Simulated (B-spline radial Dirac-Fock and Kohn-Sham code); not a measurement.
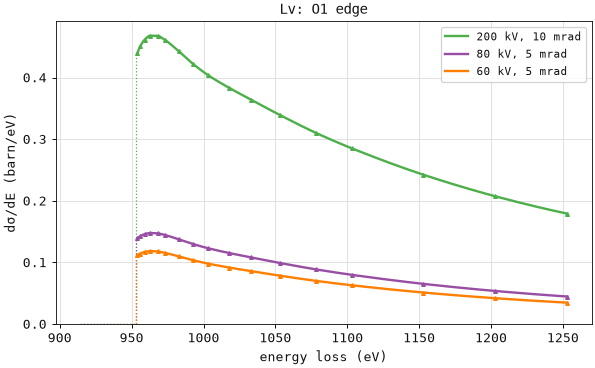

Energy-differential cross section of an inner-shell edge in electron energy loss, for the beam voltage and collection angle in the key. It refers to atomic Lv, O1 (5s) edge at 953.0 eV (a computed orbital energy). The calculation used the first Born approximation on oscillator strengths in a Dirac–Hartree–Slater potential with a Latter tail, continuum alone (no white lines or fine structure) (a B-spline radial code).

Question: What partial cross section goes with a 100 eV window at 200 kV, 10 mrad?

Answer: 40.7 barn.

Question: What shape has the edge at 200 kV, 10 mrad?

Answer: A delayed maximum about 10 eV above the edge.
